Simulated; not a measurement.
# Mg + HF (MgHF): an exchange reaction of three atoms

How does the energy of Mg + HF (the system Mg + FH) change over two coordinates at once? A grid of runs gives the map.

Method: RKS PBE0-D4/aug-cc-pVTZ; program: unnamed code.

### Step 1. The part Mg alone

Input file input.yaml:

```yaml
crystal:
  periodic: [false, false, false]
  atoms:
    - { symbol: Mg, position_ang: [0.0, 0.0, 0.0] }
basis:
  gaussian: { orbitals: aug-cc-pVTZ }
hamiltonian:
  xc: pbe0
```

Launch:

```sh
$ dft run input.yaml --threads 1 --pin off --max-ram 2560MiB --backend cpu --events-out ev --progress --plain --runs-dir out
```

Log:

```text
Warning: RAYON_NUM_THREADS=1 ignored (pool sized by the plan → 1); use --threads N
Engine: dft, aarch64-unknown-linux-gnu
Functional definition: PBE0
  parameter a = 0.25
  parameter kappa = 0.804
  parameter beta = 0.06672455060314922
  exchange = (1 - a)*pbe_x(kappa = kappa, mu = beta*pi^2/3) + a*exact_x
  correlation = pbe_c(beta = beta)
359 factors; their error is unknown
mean field evaluation 1: about -5441.3286 eV, gradient 1.0e0 eV
mean field evaluation 2: about -5441.3299 eV, gradient 3.2e-1 eV
mean field evaluation 4: about -5441.3723 eV, gradient 7.3e-2 eV
mean field evaluation 8: about -5441.3723 eV, gradient 4.2e-5 eV
mean field -5441.37232533 eV, -199.9667446611 hartree, gradient 4.2e-5 eV, S^2 0.000000; 0 other end points of the search recorded, 0 dependent functions left out
reference -5441.37234331 eV, -199.9667453219 hartree; 6, 6 occupied and 44, 44 virtual orbitals, 359 factors
Total energy: -5441.37234331 eV, -199.9667453219 hartree
```

Run time: 0.33 s. Hardware: 1 thread of Arm Neoverse V2, shared host; peak memory 0.074 GiB.

### Step 2. The part HF alone

Input file input.yaml:

```yaml
crystal:
  periodic: [false, false, false]
  atoms:
    - { symbol: H, position_ang: [0.0, 0.0, 0.0] }
    - { symbol: F, position_ang: [0.91, 0.0, 0.0] }
basis:
  gaussian: { orbitals: aug-cc-pVTZ }
hamiltonian:
  xc: pbe0
  dispersion: d4
output:
  forces: true
relax:
  f_tol: 0.003
  max_steps: 120
```

Launch:

```sh
$ dft run input.yaml --threads 1 --pin off --max-ram 2560MiB --backend cpu --events-out ev --progress --plain --runs-dir out
```

Log, cut to the lines that bear on the results:

```text
Warning: RAYON_NUM_THREADS=1 ignored (pool sized by the plan → 1); use --threads N
[...]
Functional definition: PBE0
[...]
275 factors; their error is unknown
[...]
mean field -2731.77398932 eV, -100.3908424445 hartree, gradient 7.7e-5 eV, S^2 0.000000; 0 other end points of the search recorded, 0 dependent functions left out
[...]
reference -2731.77401319 eV, -100.3908433219 hartree; 5, 5 occupied and 64, 64 virtual orbitals, 275 factors
relax step   1: F+E_penalty+E_count = -2731.77549931 eV  Δ(F+E_penalty+E_count) = +0.000e0 eV  max|allowed force component| = 6.075e-1 eV/Å  Δτ_max = 0.0000 Å  (22 SCF iters, accepted)
[...]
relax step   2: F+E_penalty+E_count = -2731.77830407 eV  Δ(F+E_penalty+E_count) = -2.805e-3 eV  max|allowed force component| = 1.142e-1 eV/Å  Δτ_max = 0.0039 Å  (26 SCF iters, accepted)
[...]
relax step   3: F+E_penalty+E_count = -2731.77841086 eV  Δ(F+E_penalty+E_count) = -1.068e-4 eV  max|allowed force component| = 2.781e-3 eV/Å  Δτ_max = 0.0009 Å  (26 SCF iters, accepted)
275 factors; their error is unknown
[...]
mean field -2731.77689770 eV, -100.3909493255 hartree, gradient 2.1e-5 eV, S^2 0.000000; 1 other end points of the search recorded, 0 dependent functions left out
[...]
reference -2731.77692156 eV, -100.3909502025 hartree; 5, 5 occupied and 64, 64 virtual orbitals, 275 factors
Total energy: -2731.77843472 eV, -100.3910058101 hartree
Atom 0 at    -0.004826     0.000000     0.000000 Å, force    -0.002781    -0.000000     0.000000 eV/Å
Atom 1 at     0.914826    -0.000000    -0.000000 Å, force     0.002781     0.000000    -0.000000 eV/Å
Dipole moment:    -0.376396    -0.000000    -0.000000 e Å
```

Wall time 1.3 s (1 thread of Arm Neoverse V2, shared host); peak memory 0.089 GiB.

Step by step:

```tsv
step	energy from step 1 (eV)	largest force component (eV/Å)
1	0.0000	0.6075
2	-0.0028	0.1142
3	-0.0029	0.0028
```

The bond:

```tsv
bond	before (Å)	after (Å)	change (Å)
H1–F2	0.910	0.920	+0.010
```

### Step 3. Plan of the scan

The axes are (1) distance Mg1–H2: 17 values from 1.376 to 2.976 Å; (2) distance H2–F3: 17 values from 0.728 to 2.328 Å.

Nothing else is relaxed (the angle Mg1–H2–F3 is fixed at 180 degrees). Energies count from Mg far from the relaxed HF (each part in its own basis). Points are written as (first, second).

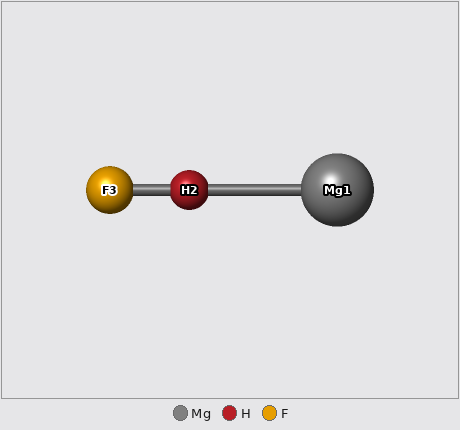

The geometry at (1.558 Å, 0.835 Å).

Of the runs on the grid, 3 are shown in the steps below; the others differ only in the two coordinates.

### Step 4. Grid point (1.558 Å, 0.835 Å)

Input file input.yaml:

```yaml
crystal:
  periodic: [false, false, false]
  atoms:
    - { symbol: Mg, position_ang: [-1.558, 0.0, 0.0] }
    - { symbol: H, position_ang: [0.0, 0.0, 0.0] }
    - { symbol: F, position_ang: [0.835, 0.0, 0.0] }
basis:
  gaussian: { orbitals: aug-cc-pVTZ }
hamiltonian:
  xc: pbe0
  dispersion: d4
output:
  forces: true
```

Launch:

```sh
$ dft run input.yaml --threads 1 --pin off --max-ram 2560MiB --backend cpu --events-out ev --progress --plain --runs-dir out
```

Log, cut to the lines that bear on the results:

```text
Warning: RAYON_NUM_THREADS=1 ignored (pool sized by the plan → 1); use --threads N
[...]
Functional definition: PBE0
[...]
634 factors; their error is unknown
[...]
mean field -8171.38014063 eV, -300.2926814076 hartree, gradient 1.2e-5 eV, S^2 0.000000; 0 other end points of the search recorded, 0 dependent functions left out
[...]
reference -8171.38017006 eV, -300.2926824894 hartree; 11, 11 occupied and 108, 108 virtual orbitals, 634 factors
Total energy: -8171.39806353 eV, -300.2933400623 hartree
Atom 0 at    -1.558000     0.000000     0.000000 Å, force    -4.442420     0.000000     0.000000 eV/Å
Atom 1 at     0.000000     0.000000     0.000000 Å, force    -4.499609    -0.000000    -0.000000 eV/Å
Atom 2 at     0.835000     0.000000     0.000000 Å, force     8.942029     0.000000     0.000000 eV/Å
Dipole moment:    -0.271366    -0.000000    -0.000000 e Å
```

It took 1.7 s on 1 thread of Arm Neoverse V2, shared host; peak memory 0.16 GiB.

That is 169 kJ/mol from the zero.

### Step 5. The run at (2.847 Å, 0.910 Å)

Input file input.yaml:

```yaml
crystal:
  periodic: [false, false, false]
  atoms:
    - { symbol: Mg, position_ang: [-2.847, 0.0, 0.0] }
    - { symbol: H, position_ang: [0.0, 0.0, 0.0] }
    - { symbol: F, position_ang: [0.91, 0.0, 0.0] }
basis:
  gaussian: { orbitals: aug-cc-pVTZ }
hamiltonian:
  xc: pbe0
  dispersion: d4
output:
  forces: true
```

Launch:

```sh
$ dft run input.yaml --threads 1 --pin off --max-ram 2560MiB --backend cpu --events-out ev --progress --plain --runs-dir out
```

Log, cut to the lines that bear on the results:

```text
Warning: RAYON_NUM_THREADS=1 ignored (pool sized by the plan → 1); use --threads N
[...]
Functional definition: PBE0
[...]
634 factors; their error is unknown
[...]
mean field -8173.20128410 eV, -300.3596071957 hartree, gradient 6.1e-5 eV, S^2 0.000000; 0 other end points of the search recorded, 0 dependent functions left out
[...]
reference -8173.20131423 eV, -300.3596083031 hartree; 11, 11 occupied and 108, 108 virtual orbitals, 634 factors
Total energy: -8173.22512127 eV, -300.3604831957 hartree
Atom 0 at    -2.847000     0.000000     0.000000 Å, force    -0.009440    -0.000000    -0.000000 eV/Å
Atom 1 at     0.000000     0.000000     0.000000 Å, force    -0.998149     0.000000     0.000000 eV/Å
Atom 2 at     0.910000     0.000000     0.000000 Å, force     1.007589    -0.000000    -0.000000 eV/Å
Dipole moment:    -0.616661     0.000000     0.000000 e Å
```

Wall time 1.6 s (1 thread of Arm Neoverse V2, shared host); peak memory 0.16 GiB.

On the map this point reads −7 kJ/mol.

### Step 6. The run at (1.558 Å, 0.992 Å)

Input file input.yaml:

```yaml
crystal:
  periodic: [false, false, false]
  atoms:
    - { symbol: Mg, position_ang: [-1.558, 0.0, 0.0] }
    - { symbol: H, position_ang: [0.0, 0.0, 0.0] }
    - { symbol: F, position_ang: [0.992, 0.0, 0.0] }
basis:
  gaussian: { orbitals: aug-cc-pVTZ }
hamiltonian:
  xc: pbe0
  dispersion: d4
output:
  forces: true
```

Launch:

```sh
$ dft run input.yaml --threads 1 --pin off --max-ram 2560MiB --backend cpu --events-out ev --progress --plain --runs-dir out
```

Log, cut to the lines that bear on the results:

```text
Warning: RAYON_NUM_THREADS=1 ignored (pool sized by the plan → 1); use --threads N
[...]
Functional definition: PBE0
[...]
634 factors; their error is unknown
[...]
mean field -8171.90353789 eV, -300.3119159023 hartree, gradient 8.6e-6 eV, S^2 0.000000; 0 other end points of the search recorded, 0 dependent functions left out
[...]
reference -8171.90356782 eV, -300.3119170020 hartree; 11, 11 occupied and 108, 108 virtual orbitals, 634 factors
Total energy: -8171.92530485 eV, -300.3127158233 hartree
Atom 0 at    -1.558000     0.000000     0.000000 Å, force    -4.157091     0.000000    -0.000000 eV/Å
Atom 1 at     0.000000     0.000000     0.000000 Å, force     4.495972    -0.000000     0.000000 eV/Å
Atom 2 at     0.992000     0.000000     0.000000 Å, force    -0.338880     0.000000    -0.000000 eV/Å
Dipole moment:    -0.545304    -0.000000     0.000000 e Å
```

Wall time 1.7 s (1 thread of Arm Neoverse V2, shared host); peak memory 0.16 GiB.

That is 118 kJ/mol from the zero.

### Step 7. Energy over the grid

289 points were computed. Energies in kJ/mol, from Mg far from the relaxed HF (each part in its own basis); the table lists every other line.

```csv
"distance H2–F3 (Å) ↓, distance Mg1–H2 (Å) →",1.376,1.483,1.640,1.823,2.026,2.244,2.477,2.721,2.976
2.328,456,414,389,392,414,444,479,512,541
2.073,425,382,355,354,372,399,431,460,487
1.829,386,341,311,306,319,340,367,392,415
1.596,341,293,256,244,250,265,284,304,321
1.378,291,238,193,172,168,174,185,197,209
1.175,243,183,129,96,81,77,79,84,90
0.992,217,152,89,47,21,8,2,1,3
0.835,271,205,138,88,56,37,27,22,21
0.728,438,373,305,253,218,196,184,177,175
```

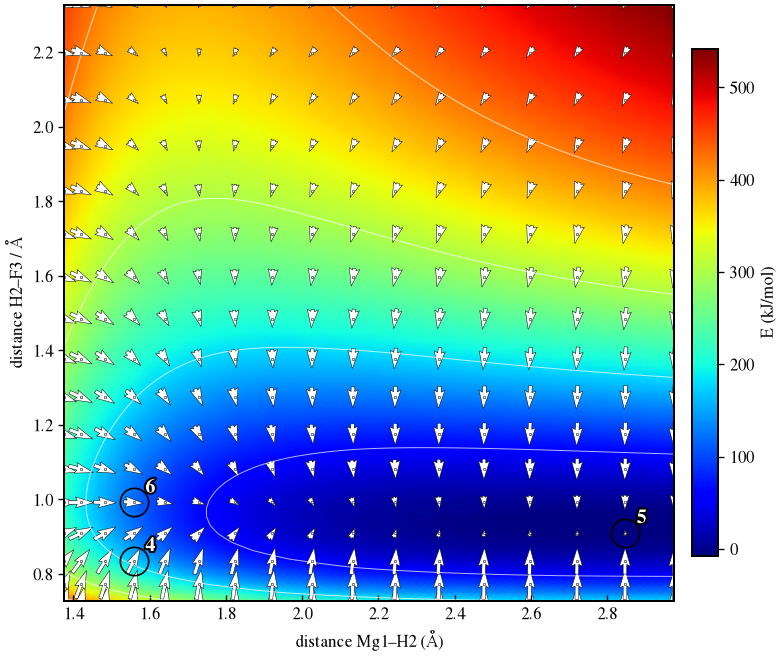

The map; numbers mark the steps of this session that print a point's run. In the figure: a smooth colour map, dots at the grid points, arrows along the force (downhill), longer where it is stronger.

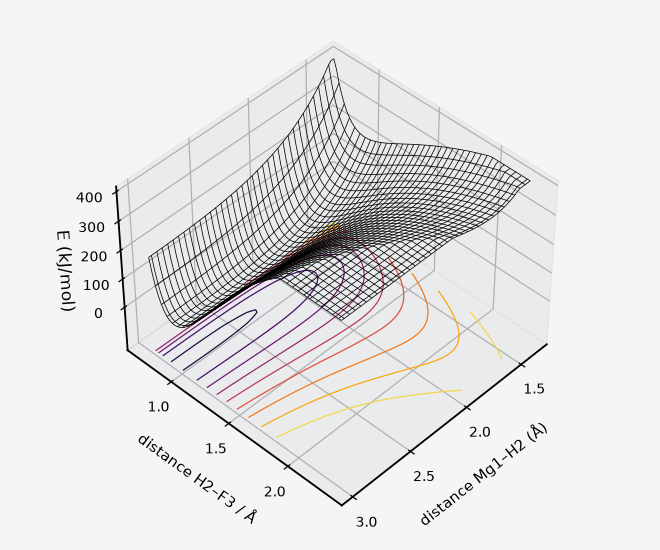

The same map in relief. The picture shows a relief with its contours projected below, the highest walls cut off. Between grid points the surface is interpolated.

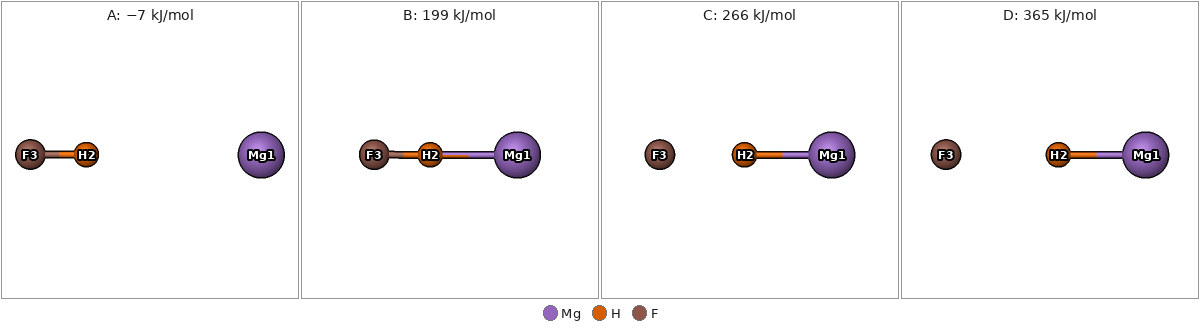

Structures on the grid, at one scale: A at (2.847 Å, 0.910 Å); B at (1.420 Å, 0.910 Å); C at (1.420 Å, 1.378 Å); D at (1.420 Å, 1.829 Å).

The dipole moment (D) at each point:

| distance H2–F3 (Å) ↓, distance Mg1–H2 (Å) → | 1.376 | 1.483 | 1.640 | 1.823 | 2.026 | 2.244 | 2.477 | 2.721 | 2.976 |
| --- | --- | --- | --- | --- | --- | --- | --- | --- | --- |
| 2.328 | 12.6 | 12.7 | 12.8 | 12.9 | 13.0 | 12.9 | 12.8 | 12.6 | 12.3 |
| 2.073 | 11.4 | 11.5 | 11.7 | 11.7 | 11.7 | 11.7 | 11.5 | 11.2 | 10.9 |
| 1.829 | 9.9 | 10.1 | 10.2 | 10.3 | 10.3 | 10.2 | 10.0 | 9.6 | 9.3 |
| 1.596 | 8.2 | 8.4 | 8.5 | 8.6 | 8.6 | 8.5 | 8.2 | 7.9 | 7.5 |
| 1.378 | 6.2 | 6.4 | 6.6 | 6.7 | 6.7 | 6.6 | 6.4 | 6.1 | 5.7 |
| 1.175 | 4.0 | 4.3 | 4.6 | 4.8 | 4.9 | 4.9 | 4.7 | 4.5 | 4.2 |
| 0.992 | 2.0 | 2.4 | 2.8 | 3.2 | 3.4 | 3.5 | 3.5 | 3.4 | 3.3 |
| 0.835 | 0.7 | 1.1 | 1.5 | 2.0 | 2.3 | 2.6 | 2.7 | 2.7 | 2.6 |
| 0.728 | 0.0 | 0.4 | 0.9 | 1.4 | 1.8 | 2.1 | 2.2 | 2.3 | 2.3 |

### Step 8. What came out

| quantity | value |
| --- | --- |
| lowest point | (2.847 Å, 0.910 Å), −7 kJ/mol |
| highest computed point | (2.976 Å, 2.328 Å), 548 kJ/mol above the lowest |
| dipole moment (D) | 0.0 at (1.376 Å, 0.728 Å) to 13.0 at (2.026 Å, 2.328 Å); 3.0 at the lowest point |
| time for the whole task | 8.8 min on 1 thread, shared host |

In words: The lowest computed point is at (2.847 Å, 0.910 Å), −7 kJ/mol from Mg far from the relaxed HF (each part in its own basis). The highest computed point, (2.976 Å, 2.328 Å), lies 548 kJ/mol above the lowest. The reference is spin-restricted, so regions with a bond pulled apart lie too high.
